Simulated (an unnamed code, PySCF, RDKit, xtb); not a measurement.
# Isomers of C4H2BrNO2, a sample narrowed down

A sample of isomers of C4H2BrNO2 is drawn. Aim: find which of them has the lowest free energy at 298.15 K, then its properties. The sample is small against all isomers, and the most stable one of this formula need not be in it.

The funnel: GFN2-xTB relaxations, single points with a density functional, relaxations at B3LYP/def2-SVP, harmonic vibrations (at GFN2-xTB), and a last energy at a higher level. All values are calculated.

**1. Candidates**

Isomers were taken from a list of plausible structures; this is a sample, not all of them. That gives 4 candidates.

```tsv
label	SMILES	spin
c128	O=c1cnocc1Br	singlet
c354	N#C/C(=C/Br)OC=O	singlet
c384	O=Cc1ncc(Br)o1	singlet
c887	O=Cc1ncoc1Br	singlet
```

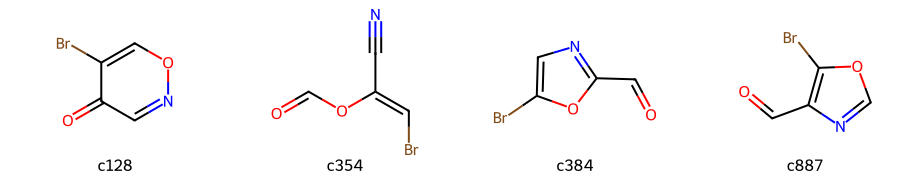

Structural formulas of the candidates.

Candidates are built by distance geometry, with a force field where one applies, in up to four conformers (letters a to d).

**2. Cheap relaxation of all starts**

All 6 starts are relaxed the same way. One of them, c384a (taken from a list of plausible isomers, embedded by distance geometry and MMFF94), in full:

start.xyz

```xyz
10
c384a
C      1.114994    -1.469581     0.121770
C      0.669800    -0.138659    -0.165306
C     -0.472541     1.517132    -0.665963
C      0.785596     2.034102    -0.352758
Br     1.385581     3.803620    -0.375405
N     -0.553705     0.185435    -0.527823
O      2.225377    -1.860110     0.506265
O      1.525338     0.921631    -0.008572
H      0.360754    -2.232792    -0.055881
H     -1.332673     2.113979    -0.993332
```

On the command line:

```console
$ xtb start.xyz --gfn 2 --opt
```

The log of the run, shortened:

```text
* xtb version 6.7.1
[...]
          :  # basis functions                  40          :
[...]
          :  # electrons                        42          :
[...]
          :  Hamiltonian                  GFN2-xTB          :
[...]
          :  net charge                          0          :
          :  unpaired electrons                  0          :
[...]
   *** convergence criteria satisfied after 14 iterations ***
[...]
   *** GEOMETRY OPTIMIZATION CONVERGED AFTER 7 ITERATIONS ***
[...]
   *** convergence criteria satisfied after 3 iterations ***
[...]
         ::                     SUMMARY                     ::
         :::::::::::::::::::::::::::::::::::::::::::::::::::::
         :: total energy             -24.685014864420 Eh    ::
         :: gradient norm              0.000461288008 Eh/a0 ::
         :: HOMO-LUMO gap              2.809407815341 eV    ::
         ::.................................................::
         :: SCC energy               -24.908915294932 Eh    ::
         :: -> isotropic ES            0.036536679900 Eh    ::
         :: -> anisotropic ES          0.004940120993 Eh    ::
         :: -> anisotropic XC          0.004749887767 Eh    ::
         :: -> dispersion             -0.008263376573 Eh    ::
         :: repulsion energy           0.223900430513 Eh    ::
         :: add. restraining           0.000000000000 Eh    ::
         :: total charge              -0.000000000000 e     ::
         :::::::::::::::::::::::::::::::::::::::::::::::::::::
[...]
        21        2.0000           -0.4385360             -11.9332 (HOMO)
        22                         -0.3352922              -9.1238 (LUMO)
[...]
     #   Z          covCN         q      C6AA      α(0)
     1   6          2.760     0.199    23.766     7.983
     2   6          3.239     0.185    23.261     7.821
     3   6          3.114     0.020    27.411     8.576
     4   6          3.078     0.188    23.924     8.019
     5  35          0.984    -0.067   186.812    22.038
     6   7          1.908    -0.230    26.870     7.685
     7   8          0.857    -0.282    19.455     5.914
     8   8          1.763    -0.154    16.608     5.503
     9   1          0.923     0.059     2.211     2.325
    10   1          0.927     0.082     1.962     2.190
[...]
     #   Z sym  total        # sym  WBO       # sym  WBO       # sym  WBO
 ---------------------------------------------------------------------------
     1   6      3.938 --     7      1.890     2      1.050     9      0.925
     2   6      3.913 --     6      1.503     8      1.106     1      1.050
                             4      0.114
     3   6      3.971 --     4      1.487     6      1.340    10      0.967
     4   6      3.887 --     3      1.487     8      1.155     5      1.041
                             2      0.114
     5  35      1.212 --     4      1.041
     6   7      3.062 --     2      1.503     3      1.340     8      0.100
     7   8      2.104 --     1      1.890
     8   8      2.487 --     4      1.155     2      1.106     6      0.100
     9   1      0.995 --     1      0.925
    10   1      0.993 --     3      0.967
 ---------------------------------------------------------------------------
[...]
molecular dipole:
                 x           y           z       tot (Debye)
 q only:       -0.856       0.362      -0.296
   full:       -0.879       0.196      -0.286       2.402
molecular quadrupole (traceless):
[...]
          | TOTAL ENERGY              -24.685014864420 Eh   |
          | GRADIENT NORM               0.000461288008 Eh/α |
          | HOMO-LUMO GAP               2.809407815341 eV   |
           -------------------------------------------------
[...]
```

**3. Distinct minima at GFN2-xTB**

6 of the 6 relaxations converged. 6 distinct structures remain:

```tsv
label	start	SMILES after	spin	energy (kcal/mol)
c887a	drawn	O=Cc1ncoc1Br	singlet	0.0
c384a	drawn	O=Cc1ncc(Br)o1	singlet	1.9
c887b	drawn	O=Cc1ncoc1Br	singlet	2.7
c384b	drawn	O=Cc1ncc(Br)o1	singlet	3.0
c354a	drawn	N#C/C(=C/Br)OC=O	singlet	30.5
c128a	drawn	O=c1cnocc1Br	singlet	31.0
```

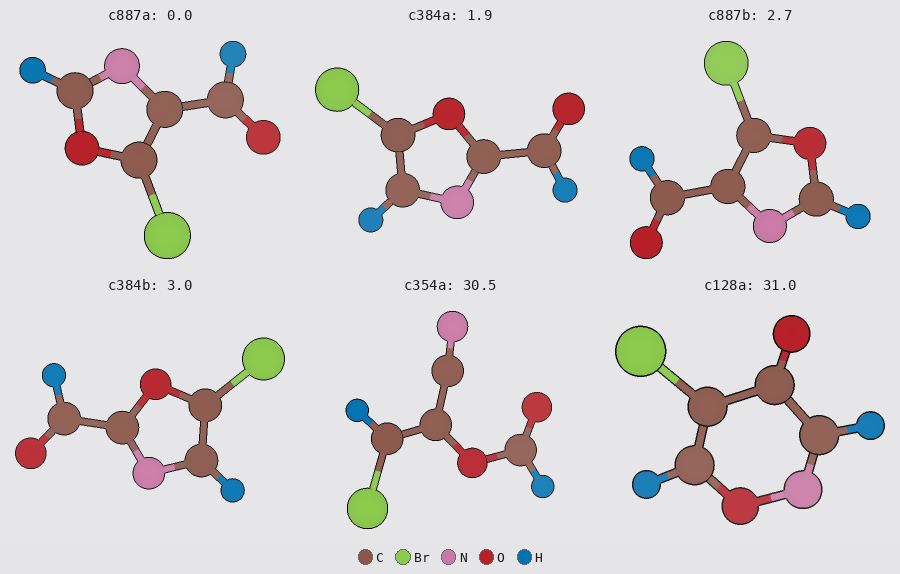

The 6 lowest minima that did not fall apart, with their GFN2-xTB energies in kcal/mol.

**4. Single points on the low minima**

A choice of the minima (the low ones first, few conformers of a pattern, up to a cap) and the lowest that fell apart get a single point at r2SCAN-D4/def2-SVP on the tight-binding geometry, and one at HF/STO-3G for comparison. The lowest singlets are also tried as triplets at the same geometry (label ending in t). The first, c887a:

input.yaml

```yaml
crystal:
  periodic: [false, false, false]
  atoms:
    - {symbol: C, position_ang: [0.979696, -1.083404, 0.609554]}
    - {symbol: C, position_ang: [0.575585, 0.163656, -0.027231]}
    - {symbol: C, position_ang: [-0.610705, 1.854208, -0.501555]}
    - {symbol: C, position_ang: [1.241457, 0.921664, -0.969190]}
    - {symbol: Br, position_ang: [2.867761, 0.722204, -1.815386]}
    - {symbol: N, position_ang: [-0.607633, 0.803850, 0.239204]}
    - {symbol: O, position_ang: [2.013481, -1.655472, 0.386392]}
    - {symbol: O, position_ang: [0.486836, 1.992243, -1.266969]}
    - {symbol: H, position_ang: [0.229492, -1.454974, 1.327363]}
    - {symbol: H, position_ang: [-1.381332, 2.595938, -0.557447]}
basis:
  gaussian:
    orbitals: def2-SVP
total_charge: 0
hamiltonian:
  xc: r2scan
  dispersion: d4
scf:
  lower_state_search: off
```

On the command line:

```console
$ dft run input.yaml --threads 4 --pin off --max-ram 7830MiB --events-out events.jsonl --progress --plain --runs-dir runs
```

The log of the run, shortened:

```text
Warning: RAYON_NUM_THREADS=4 ignored (pool sized by the plan → 4); use --threads N
Functional definition: r2SCAN
  name "r2SCAN"
[...]
1551 factors; their error is unknown
[...]
mean field -79788.41141135 eV, -2932.1700368394 hartree, gradient 7.9e-6 eV, S^2 0.000000; 0 other end points of the search recorded, 0 dependent functions left out
reference -79788.41141913 eV, -2932.1700371252 hartree; 42, 42 occupied and 98, 98 virtual orbitals, 1551 factors
Total energy: -79788.49226236 eV, -2932.1730080591 hartree
Checks for a lower state left out: stability, starts, cluster_reference, orbital_swaps, neighbouring_geometries, increment
```

Run time: 2.3 s. Hardware: 4 threads of Arm Neoverse V1, shared host; peak memory 0.2 GiB.

Relative energies in kcal/mol, each column from its lowest structure that stays in one piece:

```tsv
label	SMILES	spin	GFN2-xTB	HF/STO-3G	r2SCAN-D4/def2-SVP
c887a	O=Cc1ncoc1Br	singlet	0.0	0.0	0.0
c384a	O=Cc1ncc(Br)o1	singlet	1.9	1.5	0.6
c887b	O=Cc1ncoc1Br	singlet	2.7	1.9	2.1
c384b	O=Cc1ncc(Br)o1	singlet	3.0	2.3	2.5
c384at	O=Cc1ncc(Br)o1	triplet	–	–	68.3
c887at	O=Cc1ncoc1Br	triplet	–	–	69.9
```

**5. Relaxing the best candidates**

3 candidates are relaxed at B3LYP/def2-SVP (chosen among the lowest in one piece, one conformer a pattern, with other spins of them). The first, c887a:

input.yaml

```yaml
basis:
  gaussian: {orbitals: def2-SVP}
crystal:
  periodic: [false, false, false]
  atoms:
    - symbol: C
      position_ang: [0.979696, -1.083404, 0.609554]
    - symbol: C
      position_ang: [0.575585, 0.163656, -0.027231]
    - symbol: C
      position_ang: [-0.610705, 1.854208, -0.501555]
    - symbol: C
      position_ang: [1.241457, 0.921664, -0.969190]
    - symbol: Br
      position_ang: [2.867761, 0.722204, -1.815386]
    - symbol: N
      position_ang: [-0.607633, 0.803850, 0.239204]
    - symbol: O
      position_ang: [2.013481, -1.655472, 0.386392]
    - symbol: O
      position_ang: [0.486836, 1.992243, -1.266969]
    - symbol: H
      position_ang: [0.229492, -1.454974, 1.327363]
    - symbol: H
      position_ang: [-1.381332, 2.595938, -0.557447]
magnetization: {spin_polarized: false}
hamiltonian: {xc: {name: B3LYP}}
scf: {lower_state_search: "off"}
relax: {f_tol: 0.006}
```

On the command line:

```console
$ dft run input.yaml --threads 4 --pin off --max-ram 7830MiB --events-out events.jsonl --progress --plain --runs-dir runs
```

The log of the run, shortened:

```text
Warning: RAYON_NUM_THREADS=4 ignored (pool sized by the plan → 4); use --threads N
[...]
Functional definition: B3LYP
  name "B3LYP"
[...]
1552 factors; integrals over basis functions are off by at most 2.6e-4 eV
[...]
mean field -79794.35137246 eV, -2932.3883263838 hartree, gradient 4.2e-6 eV, S^2 0.000000; 0 other end points of the search recorded, 0 dependent functions left out
[...]
reference -79794.35161569 eV, -2932.3883353226 hartree; 42, 42 occupied and 98, 98 virtual orbitals, 1552 factors
relax step   1: F+E_penalty+E_count = -79794.35137246 eV  Δ(F+E_penalty+E_count) = +0.000e0 eV  max|allowed force component| = 6.067e-1 eV/Å  Δτ_max = 0.0000 Å  (19 SCF iters, accepted)
[...]
relax step   7: F+E_penalty+E_count = -79794.39359618 eV  Δ(F+E_penalty+E_count) = -4.335e-5 eV  max|allowed force component| = 8.022e-3 eV/Å  Δτ_max = 0.0015 Å  (15 SCF iters, accepted)
[...]
Atom 1 at     0.587556     0.165232    -0.035479 Å, force     0.000609     0.000348    -0.000858 eV/Å
Atom 2 at    -0.626522     1.851173    -0.490061 Å, force    -0.000154     0.000182     0.000008 eV/Å
Atom 3 at     1.251628     0.922571    -0.974955 Å, force     0.000236    -0.001266     0.000932 eV/Å
Atom 4 at     2.877090     0.745040    -1.837582 Å, force    -0.000490     0.000146     0.000203 eV/Å
Atom 5 at    -0.616252     0.797186     0.249293 Å, force    -0.000545     0.000021     0.000261 eV/Å
Atom 6 at     2.019067    -1.681635     0.400924 Å, force     0.001074    -0.000178    -0.000596 eV/Å
Atom 7 at     0.484280     1.996125    -1.267905 Å, force    -0.000026     0.000273    -0.000160 eV/Å
Atom 8 at     0.219818    -1.467438     1.342499 Å, force     0.000136     0.000166     0.000021 eV/Å
Atom 9 at    -1.385613     2.626787    -0.577240 Å, force     0.000254    -0.000008    -0.000178 eV/Å
Dipole moment:    -0.241552     0.488295    -0.198680 e Å
Checks for a lower state left out: stability, starts, cluster_reference, orbital_swaps, neighbouring_geometries, increment
```

It took 22 s on 4 threads of Arm Neoverse V1, shared host; peak memory 0.39 GiB.

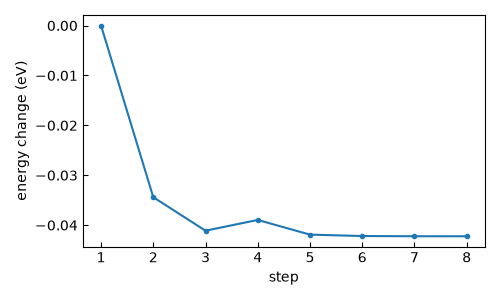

Energy along the run, all evaluated steps.

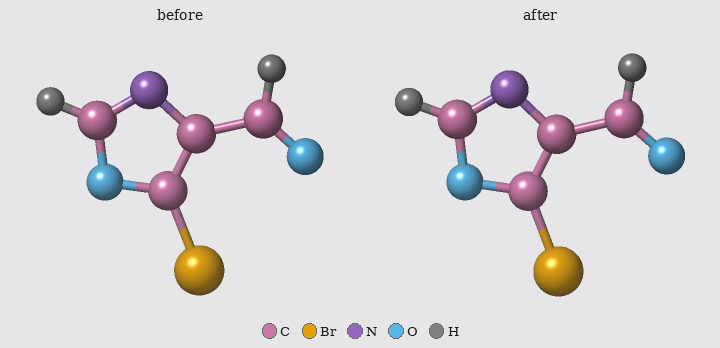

Before and after, at one scale.

After the run. Bond lengths: C1–C2 1.473 Å, C2–C4 1.377 Å, C4–Br5 1.849 Å, C2–N6 1.389 Å, C3–N6 1.287 Å, C1–O7 1.209 Å, C3–O8 1.364 Å, C4–O8 1.352 Å, C1–H9 1.118 Å, C3–H10 1.089 Å. Some angles: C1–C2–C4 130.0°, C1–C2–N6 122.1°, C4–C2–N6 107.9°, C2–C1–O7 124.5°, C2–C4–Br5 133.6°, C2–C4–O8 108.1°, Br5–C4–O8 118.3°, C2–N6–C3 105.2°, N6–C3–O8 114.1°, C3–O8–C4 104.7°.

**6. Ranking at B3LYP/def2-SVP**

```tsv
label	spin	r2SCAN-D4/def2-SVP (kcal/mol)	B3LYP/def2-SVP, relaxed (kcal/mol)	time
c887a	singlet	0.0	0.0	22 s
c384a	singlet	0.6	0.7	18 s
c384at	triplet	68.3	64.9	1.7 min
```

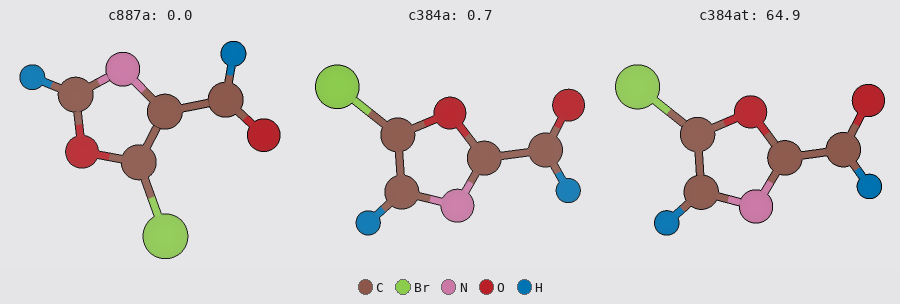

The relaxed structures, with energies at B3LYP/def2-SVP in kcal/mol.

**7. Are they minima? Harmonic frequencies**

The lowest few in one piece go on as finalists. In this search the thermal terms come from GFN2-xTB at its own nearest minimum. The first, c887a:

start.xyz

```xyz
10
c887a
C      0.983585    -1.095127     0.615241
C      0.587556     0.165232    -0.035479
C     -0.626522     1.851173    -0.490061
C      1.251628     0.922571    -0.974955
Br     2.877090     0.745040    -1.837582
N     -0.616252     0.797186     0.249293
O      2.019067    -1.681635     0.400924
O      0.484280     1.996125    -1.267905
H      0.219818    -1.467438     1.342499
H     -1.385613     2.626787    -0.577240
```

On the command line:

```console
$ xtb start.xyz --gfn 2 --ohess tight
```

The log of the run, shortened:

```text
* xtb version 6.7.1
[...]
          :  # basis functions                  40          :
[...]
          :  # electrons                        42          :
[...]
          :  Hamiltonian                  GFN2-xTB          :
[...]
          :  net charge                          0          :
          :  unpaired electrons                  0          :
[...]
   *** convergence criteria satisfied after 15 iterations ***
[...]
   *** GEOMETRY OPTIMIZATION CONVERGED AFTER 8 ITERATIONS ***
[...]
   *** convergence criteria satisfied after 3 iterations ***
[...]
         ::                     SUMMARY                     ::
         :::::::::::::::::::::::::::::::::::::::::::::::::::::
         :: total energy             -24.687969279363 Eh    ::
         :: gradient norm              0.000327849893 Eh/a0 ::
         :: HOMO-LUMO gap              2.939728825118 eV    ::
         ::.................................................::
         :: SCC energy               -24.912264038142 Eh    ::
         :: -> isotropic ES            0.038650875070 Eh    ::
         :: -> anisotropic ES          0.004892388423 Eh    ::
         :: -> anisotropic XC          0.004917659446 Eh    ::
         :: -> dispersion             -0.008855561275 Eh    ::
         :: repulsion energy           0.224294758778 Eh    ::
         :: add. restraining           0.000000000000 Eh    ::
         :: total charge               0.000000000000 e     ::
         :::::::::::::::::::::::::::::::::::::::::::::::::::::
[...]
        21        2.0000           -0.4264292             -11.6037 (HOMO)
        22                         -0.3183964              -8.6640 (LUMO)
[...]
molecular dipole:
                 x           y           z       tot (Debye)
 q only:       -0.815       0.750      -0.035
   full:       -1.167       1.021      -0.013       3.940
molecular quadrupole (traceless):
[...]
          | TOTAL ENERGY              -24.687969279465 Eh   |
          | TOTAL ENTHALPY            -24.624432585400 Eh   |
          | TOTAL FREE ENERGY         -24.665613750390 Eh   |
          | GRADIENT NORM               0.000328966376 Eh/α |
[...]
```

**8. Zero-point energy and free-energy terms**

As xtb prints them, at 298.15 K, with its own treatment of low modes:

```tsv
label	SMILES	spin	lowest mode (cm⁻¹)	zero-point (kcal/mol)	G − E (kcal/mol)
c887a	O=Cc1ncoc1Br	singlet	94	34.9	14.0
c384a	O=Cc1ncc(Br)o1	singlet	115	34.8	14.0
c384at	O=Cc1ncc(Br)o1	triplet	91	32.4	11.2
```

**9. Energies at the top level**

Each finalist gets a single point at CCSD(T)/def2-SVP + MP2/def2-TZVPP - MP2/def2-SVP.

c887a, CCSD(T)/def2-SVP:

input.yaml

```yaml
crystal:
  periodic: [false, false, false]
  atoms:
    - {symbol: C, position_ang: [0.983585, -1.095127, 0.615241]}
    - {symbol: C, position_ang: [0.587556, 0.165232, -0.035479]}
    - {symbol: C, position_ang: [-0.626522, 1.851173, -0.490061]}
    - {symbol: C, position_ang: [1.251628, 0.922571, -0.974955]}
    - {symbol: Br, position_ang: [2.877090, 0.745040, -1.837582]}
    - {symbol: "N", position_ang: [-0.616252, 0.797186, 0.249293]}
    - {symbol: O, position_ang: [2.019067, -1.681635, 0.400924]}
    - {symbol: O, position_ang: [0.484280, 1.996125, -1.267905]}
    - {symbol: H, position_ang: [0.219818, -1.467438, 1.342499]}
    - {symbol: H, position_ang: [-1.385613, 2.626787, -0.577240]}
basis:
  gaussian:
    orbitals: def2-SVP
correlation:
  method: ccsd_t
  frozen_orbitals: {C: 1, H: 0, O: 1, "N": 1, Br: 9}
```

On the command line:

```console
$ dft run input.yaml --threads 4 --pin off --max-ram 7830MiB --events-out events.jsonl --progress --plain --runs-dir runs
```

The log of the run, shortened:

```text
Warning: RAYON_NUM_THREADS=4 ignored (pool sized by the plan → 4); use --threads N
Functional definition: HF
  name "HF"
[...]
1395 factors; integrals over basis functions are off by at most 1.2e-3 eV
[...]
mean field -79690.90167749 eV, -2928.5866202146 hartree, gradient 4.1e-6 eV, S^2 0.000000; 0 other end points of the search recorded, 0 dependent functions left out; unrestricted orbitals would lower it
16 core orbitals not correlated: weight in the atoms' cores, before any rotation towards them, 1.000 or more for the frozen orbitals, at most 0.000 for the correlated occupied ones
reference -79690.90167749 eV, -2928.5866202146 hartree; 26, 26 occupied and 98, 98 virtual orbitals, 1395 factors
second order -34.33074560 eV of doubles, -0.00000000 eV of singles
cycle   1  -33.58696367 eV  change    7.4e-1 eV  update   1.5e-1
[...]
cycle  10  -34.77300938 eV  change   -5.7e-5 eV  update   2.8e-5
perturbative correction -1.33860541 eV, -0.0491928414 hartree
Total energy: -79727.01329228 eV, -2929.9136975808 hartree
```

Wall time 43 s (4 threads of Arm Neoverse V1, shared host); peak memory 1.2 GiB.

**10. c887a at MP2/def2-TZVPP**

input.yaml: that of step 9 with these lines changed.

```diff
@@ -15,5 +15,5 @@
   gaussian:
-    orbitals: def2-SVP
+    orbitals: def2-TZVPP
 correlation:
-  method: ccsd_t
+  method: mp2
   frozen_orbitals: {C: 1, H: 0, O: 1, "N": 1, Br: 9}
```

On the command line:

```console
$ dft run input.yaml --threads 4 --pin off --max-ram 7830MiB --events-out events.jsonl --progress --plain --runs-dir runs
```

The log of the run:

```text
Warning: RAYON_NUM_THREADS=4 ignored (pool sized by the plan → 4); use --threads N
Functional definition: HF
  name "HF"
  exchange = exact_x
  correlation = 0
1895 factors; integrals over basis functions are off by at most 6.7e-4 eV
mean field evaluation 1: about -79704.1213 eV, gradient 4.9e1 eV
mean field evaluation 2: about -79704.6462 eV, gradient 5.0e1 eV
mean field evaluation 4: about -79710.6746 eV, gradient 5.7e0 eV
mean field evaluation 8: about -79710.8545 eV, gradient 8.5e-1 eV
mean field evaluation 16: about -79710.8613 eV, gradient 2.3e-6 eV
mean field -79710.86125003 eV, -2929.3201209762 hartree, gradient 2.2e-6 eV, S^2 0.000000; 0 other end points of the search recorded, 0 dependent functions left out; unrestricted orbitals would lower it
16 core orbitals not correlated: weight in the atoms' cores, before any rotation towards them, 1.000 or more for the frozen orbitals, at most 0.000 for the correlated occupied ones
reference -79710.86125003 eV, -2929.3201209762 hartree; 26, 26 occupied and 251, 251 virtual orbitals, 1895 factors
second order -42.08561606 eV of doubles, -0.00000000 eV of singles
Total energy: -79752.94686609 eV, -2930.8667388398 hartree
```

Wall time 11 s (4 threads of Arm Neoverse V1, shared host); peak memory 0.98 GiB.

**11. c384a at CCSD(T)/def2-SVP**

input.yaml

```yaml
crystal:
  periodic: [false, false, false]
  atoms:
    - {symbol: C, position_ang: [1.149545, -1.490968, 0.130754]}
    - {symbol: C, position_ang: [0.655690, -0.133186, -0.160512]}
    - {symbol: C, position_ang: [-0.524168, 1.555998, -0.690845]}
    - {symbol: C, position_ang: [0.734612, 1.999005, -0.363790]}
    - {symbol: Br, position_ang: [1.503303, 3.687198, -0.314848]}
    - {symbol: N, position_ang: [-0.545298, 0.193658, -0.552265]}
    - {symbol: O, position_ang: [2.271935, -1.747049, 0.491776]}
    - {symbol: O, position_ang: [1.489732, 0.934779, -0.026167]}
    - {symbol: H, position_ang: [0.358511, -2.264290, -0.022226]}
    - {symbol: H, position_ang: [-1.385339, 2.139612, -1.008882]}
basis:
  gaussian:
    orbitals: def2-SVP
correlation:
  method: ccsd_t
  frozen_orbitals: {C: 1, H: 0, O: 1, "N": 1, Br: 9}
```

On the command line:

```console
$ dft run input.yaml --threads 4 --pin off --max-ram 7830MiB --events-out events.jsonl --progress --plain --runs-dir runs
```

The log of the run, shortened:

```text
Warning: RAYON_NUM_THREADS=4 ignored (pool sized by the plan → 4); use --threads N
Functional definition: HF
  name "HF"
[...]
1394 factors; integrals over basis functions are off by at most 1.4e-3 eV
[...]
mean field -79690.80997587 eV, -2928.5832502420 hartree, gradient 3.6e-6 eV, S^2 0.000000; 0 other end points of the search recorded, 0 dependent functions left out; unrestricted orbitals would lower it
16 core orbitals not correlated: weight in the atoms' cores, before any rotation towards them, 1.000 or more for the frozen orbitals, at most 0.000 for the correlated occupied ones
reference -79690.80997587 eV, -2928.5832502420 hartree; 26, 26 occupied and 98, 98 virtual orbitals, 1394 factors
second order -34.35941621 eV of doubles, -0.00000000 eV of singles
cycle   1  -33.59289882 eV  change    7.7e-1 eV  update   1.5e-1
[...]
cycle  10  -34.77962548 eV  change   -3.7e-5 eV  update   3.2e-5
perturbative correction -1.34175596 eV, -0.0493086220 hartree
Total energy: -79726.93135731 eV, -2929.9106865261 hartree
```

It took 44 s on 4 threads of Arm Neoverse V1, shared host; peak memory 1.2 GiB.

The reference is strongly spin-contaminated for c384at (⟨S²⟩ 2.36), c384at (⟨S²⟩ 2.37), so the correlated energies there are unreliable.

For c887a, c384a the log finds that unrestricted Hartree-Fock orbitals lie lower, a sign to watch the closed-shell reference there.

(Part 1 of 2 ends here.)
